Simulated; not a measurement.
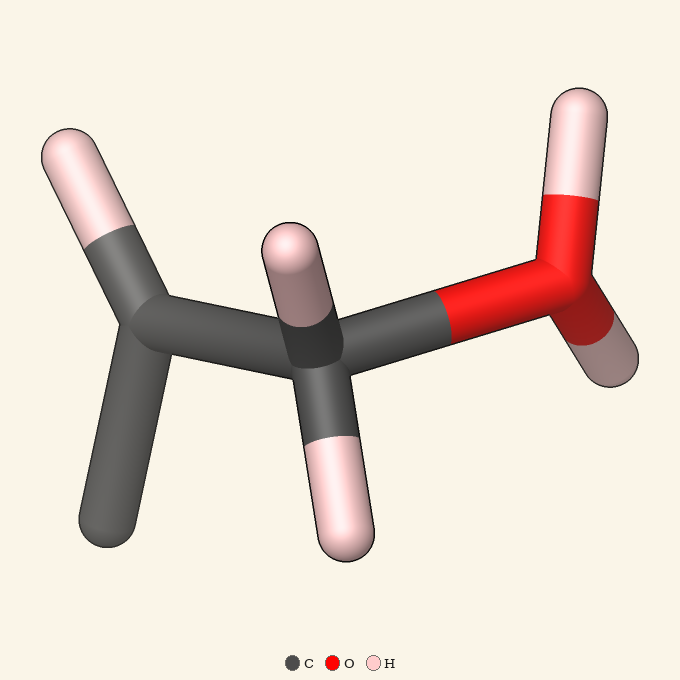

The picture shows a molecular structure as a stick model. Every bond is drawn as one stick, whatever its order.

State: charge +1, singlet. The computed structure is the end point of a PBE0-D4/def2-TZVP optimisation. No frequency run is at hand to confirm it as a minimum.

**Which formula does it have?**

C3H5O(+), 9 atoms: 3 carbon, 5 hydrogen and 1 oxygen.

**How many atoms are distinct by symmetry?**

9: 1 C, 1 C, 1 O, 1 C, 1 H, 1 H, 1 H, 1 H, 1 H.

Timing: the PBE0-D4/def2-TZVP run behind this (9 atoms in its input) took 77 s on 2 threads of Arm Neoverse V2. The host was shared, so the time is rough. The program was a development build.
